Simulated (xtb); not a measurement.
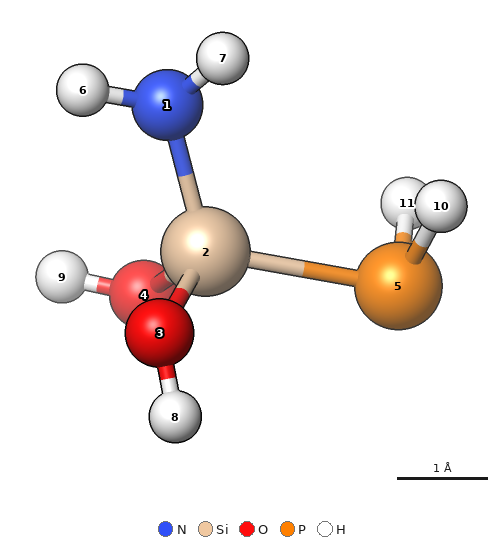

**Figure 1.** The input geometry (ball-and-stick view, seen at a tilt; atoms are numbered from 1 in the order of the input). Bond lengths as drawn: H–N 1.01 Å, H–O 0.95 Å, H–P 1.38 Å, N–Si 1.73 Å, O–Si 1.63 to 1.64 Å and P–Si 2.23 Å.

## SiPNH6O2: property calculation

SiPNH6O2, computed with GFN1-xTB (xtb 6.7.1).

The geometry comes from this level: GFN2-xTB.

Input (mol.json):
```
{
 "schema_name": "qcschema_molecule",
 "schema_version": 2,
 "symbols": [
  "N",
  "Si",
  "O",
  "O",
  "P",
  "H",
  "H",
  "H",
  "H",
  "H",
  "H"
 ],
 "geometry": [
  -1.27864539,
  2.65909032,
  -0.12829351,
  -0.14743643,
  -0.34256955,
  0.48890994,
  1.23960365,
  -0.27051429,
  3.26036338,
  -2.46785004,
  -2.36402848,
  0.46277503,
  2.44713864,
  -1.97070089,
  -2.40938191,
  -2.27186654,
  3.49491619,
  1.26702357,
  -0.04051573,
  3.92155965,
  -0.82896616,
  2.04368211,
  -1.75026434,
  3.90224665,
  -4.01593258,
  -1.99471931,
  1.30621649,
  3.69668224,
  0.26849229,
  -2.92119534,
  0.79514006,
  -1.65128048,
  -4.39967926
 ],
 "molecular_charge": 0,
 "molecular_multiplicity": 1
}
```

Command:
```bash
xtb mol.json --lmo --gfn 1 > run.log 2> xtb.err
```

What the program printed:
```
* xtb version 6.7.1
   ID    Z sym.   atoms
    1    7 N      1
    2   14 Si     2
    3    8 O      3, 4
    4   15 P      5
    5    1 H      6-11

           -------------------------------------------------
          |                Calculation Setup                |
           -------------------------------------------------

          program call               : xtb mol.json --lmo --gfn 1
          coordinate file            : mol.json
          omp threads                :                     1

           -------------------------------------------------
          |                 G F N 1 - x T B                 |
           -------------------------------------------------

      * Hamiltonian:
        H0-scaling (s, p, d)           1.850000    2.250000    2.000000
        zeta-weighting                 0.000000
      * Dispersion:
        s8                             2.400000
        a1                             0.630000
        a2                             5.000000
        s9                             0.000000
      * Repulsion:
        kExp                           1.500000
        rExp                           1.000000
      * Coulomb:
        alpha                          2.000000
        third order                    atomic
        anisotropic                    false
      * Halogen bond correction:
        rad-scale                      1.300000
        damping                        0.440000

          ...................................................
          :                      SETUP                      :
          :.................................................:
          :  # basis functions                  44          :
          :  # atomic orbitals                  42          :
          :  # shells                           24          :
          :  # electrons                        32          :
          :  # halogen bonds                     0          :
          :  max. iterations                   250          :
          :  Hamiltonian                  GFN1-xTB          :
          :  restarted?                      false          :
          :  GBSA solvation                  false          :
          :  PC potential                    false          :
          :  electronic temp.          300.0000000     K    :
          :  accuracy                    1.0000000          :
          :  -> integral cutoff          0.2500000E+02      :
          :  -> integral neglect         0.1000000E-07      :
          :  -> SCF convergence          0.1000000E-05 Eh   :
          :  -> wf. convergence          0.2000000E-04 e    :
          :  Broyden damping             0.4000000          :
          :  net charge                          0          :
          :  unpaired electrons                  0          :
          ...................................................

 iter      E             dE          RMSdq      gap      omega  full diag
   1    -20.6325679 -0.206326E+02  0.651E+00    6.00       0.0  T
   2    -20.6426527 -0.100847E-01  0.396E+00    5.81       1.0  T
   3    -20.5744072  0.682454E-01  0.196E+00    6.19       1.0  T
   4    -20.6531199 -0.787127E-01  0.256E-01    6.07       1.0  T
   5    -20.6542809 -0.116103E-02  0.650E-02    6.08       1.0  T
   6    -20.6543127 -0.317608E-04  0.285E-02    6.09       1.1  T
   7    -20.6543250 -0.122869E-04  0.406E-03    6.08       7.4  T
   8    -20.6543250 -0.802870E-07  0.672E-04    6.08      44.9  T
   9    -20.6543251 -0.334875E-08  0.172E-04    6.08     175.1  T
  10    -20.6543251 -0.149477E-09  0.564E-05    6.08     534.2  T

   *** convergence criteria satisfied after 10 iterations ***

         #    Occupation            Energy/Eh            Energy/eV
      -------------------------------------------------------------
         1        2.0000           -0.7450689             -20.2744
       ...           ...                  ...                  ...
        10        2.0000           -0.5126608             -13.9502
        11        2.0000           -0.4872204             -13.2579
        12        2.0000           -0.4714242             -12.8281
        13        2.0000           -0.4694638             -12.7748
        14        2.0000           -0.4377513             -11.9118
        15        2.0000           -0.3915236             -10.6539
        16        2.0000           -0.3768511             -10.2546 (HOMO)
        17                         -0.1532611              -4.1704 (LUMO)
        18                         -0.1377373              -3.7480
        19                         -0.1177247              -3.2035
        20                         -0.1021391              -2.7793
        21                         -0.1015673              -2.7638
       ...                                ...                  ...
        42                          1.4246588              38.7669
      -------------------------------------------------------------
                  HL-Gap            0.2235900 Eh            6.0842 eV
             Fermi-level           -0.2650561 Eh           -7.2125 eV

 localization/xTB-IFF output generation
 averaging CT terms over            1  occ. levels
 averaging CT terms over            1  virt. levels
 dipole moment from electron density (au)
     X       Y       Z
  -0.3682   0.6014   0.7823  total (Debye):    2.677
cpu  time for init local
 initialization of trafo matrix to unity

 converged in     42 iterations, threshold :   0.99886708D-06
 lmo centers(Z=2) and atoms on file <lmocent.coord>
 LMO Fii/eV  ncent    charge center   contributions...
    1 sigma -17.67   1.84   1.65189  -1.04333   3.59756    3  O :  0.66    8  H :  0.33
    2 sigma -17.67   1.85  -3.27099  -2.17231   0.90445    4  O :  0.66    9  H :  0.33
    3 pi    -15.68   1.42   1.42130  -0.20647   2.54178    3  O :  0.82    2  Si:  0.19
    4 sigma -15.67   1.97  -1.87490   3.11248   0.69800    1  N :  0.58    6  H :  0.41
    5 pi    -15.66   1.40  -2.27999  -1.79504   0.05343    4  O :  0.83    2  Si:  0.18
    6 sigma -15.65   1.95  -0.54055   3.38225  -0.55627    1  N :  0.58    7  H :  0.42
    7 pi    -15.62   1.38  -1.92110  -2.26286   0.90600    4  O :  0.83    2  Si:  0.17
    8 pi    -15.61   1.36   0.56505  -0.39702   3.10286    3  O :  0.84    2  Si:  0.16
    9 LP    -15.46   1.12  -2.25198  -3.67389  -0.34398    4  O :  0.94
   10 LP    -15.46   1.11   1.42052   1.13433   3.95846    3  O :  0.95
   11 sigma -14.22   2.03   3.34242  -0.43373  -2.74241   10  H :  0.50    5  P :  0.49
   12 sigma -14.18   2.04   1.29764  -1.78325  -3.77852    5  P :  0.50   11  H :  0.49
   13 LP    -13.47   1.10   3.76233  -4.32335  -1.91811    5  P :  0.95
   14 sigma -13.39   1.68  -0.78575   1.95467   0.22885    1  N :  0.71    2  Si:  0.30
   15 sigma -12.84   1.92   1.45923  -1.31991  -1.25498    5  P :  0.60    2  Si:  0.41
   16 LP    -12.48   1.27  -2.27117   1.35373  -1.50766    1  N :  0.88    2  Si:  0.12
 starting deloc pi regularization ...
 thr    2.2000000000000002      # pi deloc LMO           2
 files:
 coordprot.0/xtbscreen.xyz/xtblmoinfo/lmocent.coord
 with protonation site input, xtbdock and
 LMO center info written

 SCC (total)                   0 d,  0 h,  0 min,  0.022 sec
 SCC setup                      ...        0 min,  0.000 sec (  0.444%)
 Dispersion                     ...        0 min,  0.000 sec (  0.188%)
 classical contributions        ...        0 min,  0.000 sec (  0.092%)
 integral evaluation            ...        0 min,  0.004 sec ( 16.308%)
 iterations                     ...        0 min,  0.004 sec ( 20.338%)
 molecular gradient             ...        0 min,  0.007 sec ( 32.650%)
 printout                       ...        0 min,  0.007 sec ( 29.925%)

         :::::::::::::::::::::::::::::::::::::::::::::::::::::
         ::                     SUMMARY                     ::
         :::::::::::::::::::::::::::::::::::::::::::::::::::::
         :: total energy             -20.504049199268 Eh    ::
         :: gradient norm              0.032727673751 Eh/a0 ::
         :: HOMO-LUMO gap              6.084192389621 eV    ::
         ::.................................................::
         :: SCC energy               -20.654325053073 Eh    ::
         :: -> electrostatic           0.098601868487 Eh    ::
         :: repulsion energy           0.154400969463 Eh    ::
         :: dispersion energy         -0.004125115658 Eh    ::
         :: halogen bond corr.         0.000000000000 Eh    ::
         :: add. restraining           0.000000000000 Eh    ::
         :: total charge              -0.000000000000 e     ::
         :::::::::::::::::::::::::::::::::::::::::::::::::::::

           -------------------------------------------------
          |                Property Printout                |
           -------------------------------------------------

    * Orbital Energies and Occupations

         #    Occupation            Energy/Eh            Energy/eV
      -------------------------------------------------------------
         1        2.0000           -0.7450689             -20.2744
       ...           ...                  ...                  ...
         4        2.0000           -0.7044951             -19.1703
         5        2.0000           -0.6059112             -16.4877
         6        2.0000           -0.5905434             -16.0695
         7        2.0000           -0.5463342             -14.8665
         8        2.0000           -0.5290500             -14.3962
         9        2.0000           -0.5254651             -14.2986
        10        2.0000           -0.5126608             -13.9502
        11        2.0000           -0.4872204             -13.2579
        12        2.0000           -0.4714242             -12.8281
        13        2.0000           -0.4694638             -12.7748
        14        2.0000           -0.4377513             -11.9118
        15        2.0000           -0.3915236             -10.6539
        16        2.0000           -0.3768511             -10.2546 (HOMO)
        17                         -0.1532611              -4.1704 (LUMO)
        18                         -0.1377373              -3.7480
        19                         -0.1177247              -3.2035
        20                         -0.1021391              -2.7793
        21                         -0.1015673              -2.7638
        22                         -0.0762809              -2.0757
        23                         -0.0644947              -1.7550
        24                         -0.0364953              -0.9931
        25                         -0.0346181              -0.9420
        26                         -0.0228178              -0.6209
        27                          0.0040705               0.1108
       ...                                ...                  ...
        42                          1.4246588              38.7669
      -------------------------------------------------------------
                  HL-Gap            0.2235900 Eh            6.0842 eV
             Fermi-level           -0.2650561 Eh           -7.2125 eV

  Mulliken/CM5 charges         n(s)   n(p)   n(d)
     1N    -0.50718 -0.92052   1.429  4.078  0.000
     2Si    0.50736  0.49712   0.932  1.450  1.111
     3O    -0.53379 -0.70734   1.651  4.882  0.000
     4O    -0.52947 -0.70319   1.649  4.881  0.000
     5P    -0.08358 -0.25489   1.741  3.304  0.038
     6H     0.20078  0.39636   0.799  0.000  0.000
     7H     0.19338  0.38901   0.807  0.000  0.000
     8H     0.35161  0.53466   0.648  0.000  0.000
     9H     0.35610  0.54000   0.644  0.000  0.000
    10H     0.01705  0.10835   0.983  0.000  0.000
    11H     0.02775  0.12046   0.972  0.000  0.000

Wiberg/Mayer (AO) data.
largest (>0.10) Wiberg bond orders for each atom

 ---------------------------------------------------------------------------
     #   Z sym  total        # sym  WBO       # sym  WBO       # sym  WBO
 ---------------------------------------------------------------------------
     1   7 N    3.137 --     2 Si   1.210     7 H    0.924     6 H    0.916
     2  14 Si   5.076 --     4 O    1.283     3 O    1.276     1 N    1.210
                             5 P    1.104
     3   8 O    2.195 --     2 Si   1.276     8 H    0.843
     4   8 O    2.201 --     2 Si   1.283     9 H    0.839
     5  15 P    3.102 --     2 Si   1.104    11 H    0.951    10 H    0.950
     6   1 H    0.962 --     1 N    0.916
     7   1 H    0.970 --     1 N    0.924
     8   1 H    0.885 --     3 O    0.843
     9   1 H    0.879 --     4 O    0.839
    10   1 H    1.004 --     5 P    0.950
    11   1 H    1.004 --     5 P    0.951
 ---------------------------------------------------------------------------

Topologies differ in total number of bonds
Writing topology from bond orders to xtbtopo.mol

 dipole moment from electron density (au)
     X       Y       Z
  -0.3682   0.6014   0.7823  total (Debye):    2.677

           -------------------------------------------------
          | TOTAL ENERGY              -20.504049199268 Eh   |
          | GRADIENT NORM               0.032727673751 Eh/α |
          | HOMO-LUMO GAP               6.084192389621 eV   |
           -------------------------------------------------

------------------------------------------------------------------------
------------------------------------------------------------------------
 total:
 *  cpu-time:     0 d,  0 h,  0 min,  0.031 sec
 * ratio c/w:     1.000 speedup
 SCF:
 *  cpu-time:     0 d,  0 h,  0 min,  0.022 sec
 * ratio c/w:     1.000 speedup
```

File xtblmoinfo:
```
11
 7       -1.2786453900        2.6590903200       -0.1282935100 -0.5071786027E+00
14       -0.1474364300       -0.3425695500        0.4889099400  0.5073530440E+00
 8        1.2396036500       -0.2705142900        3.2603633800 -0.5337905007E+00
 8       -2.4678500400       -2.3640284800        0.4627750300 -0.5294731289E+00
15        2.4471386400       -1.9707008900       -2.4093819100 -0.8357988781E-01
 1       -2.2718665400        3.4949161900        1.2670235700  0.2007793374E+00
 1       -0.0405157300        3.9215596500       -0.8289661600  0.1933776219E+00
 1        2.0436821100       -1.7502643400        3.9022466500  0.3516150611E+00
 1       -4.0159325800       -1.9947193100        1.3062164900  0.3560999914E+00
 1        3.6966822400        0.2684922900       -2.9211953400  0.1704820947E-01
 1        0.7951400600       -1.6512804800       -4.3996792600  0.2774885484E-01
   18    1.05318456   -0.15326112   -0.37685107  -20.65432505
 3        1.4212982655       -0.2064684927        2.5417819023
 1       -1.8748992682        3.1124765873        0.6979992986
 3       -2.2799947262       -1.7950376272        0.0534293205
 1       -0.5405537486        3.3822546005       -0.5562652946
 3       -1.9211045504       -2.2628593445        0.9059953690
 3        0.5650528669       -0.3970195651        3.1028645039
 2       -2.4003911018       -2.7733588219        0.2106641829
 2        1.2961415052        0.1685000658        3.4785199165
 1        3.3424184322       -0.4337311983       -2.7424113750
 1        1.2976442575       -1.7832529545       -3.7785227299
 2        2.8581347466       -2.7059028149       -2.2558598518
 1       -0.7857476473        1.9546682835        0.2288476974
 1        1.4592312574       -1.3199133873       -1.2549827099
 2       -1.5888078213        2.2511646748       -0.5593459010
 3        0.8549618125        0.0389247723        3.8169353008
 3        1.6882494688        0.2717251778        3.2375259399
 3       -2.5992588997       -2.5642800331       -0.2067331225
 3       -2.2492179871       -3.0299906731        0.6506543159
  0.155361  0.199021  0.015096  0.010600  0.591806  0.007585  0.001982  0.001036  0.003237  0.007345
  0.006931
  0.004036  0.087092  0.011495  0.002971  0.699865  0.000431  0.001228  0.030298  0.003127  0.088241
  0.071216
```

Standard error:
```
normal termination of xtb
```

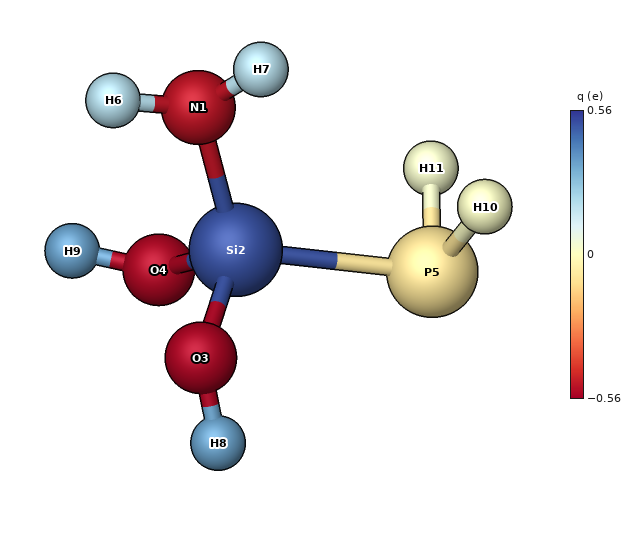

**Figure 2.** Mulliken charges, as the colour of each atom (ball-and-stick view, seen at a tilt; atoms are numbered from 1 in the order of the input). By element: N −0.51, Si +0.51, O −0.53, P −0.08 and H +0.02 to +0.36 e.

Results in brief:

- outcome: converged
- electrons treated: 32
- total energy: −20.504049 hartree
- dispersion energy: −0.004125 hartree
- basis functions: 44
- HOMO: −10.25 eV
- LUMO: −4.17 eV
- dipole moment: 2.68 D
- hardware: 1 thread of Intel Xeon @ 2.50GHz (Skylake/Cascade Lake), 160 GiB of memory available, shared host
- peak memory: 0.071 GiB
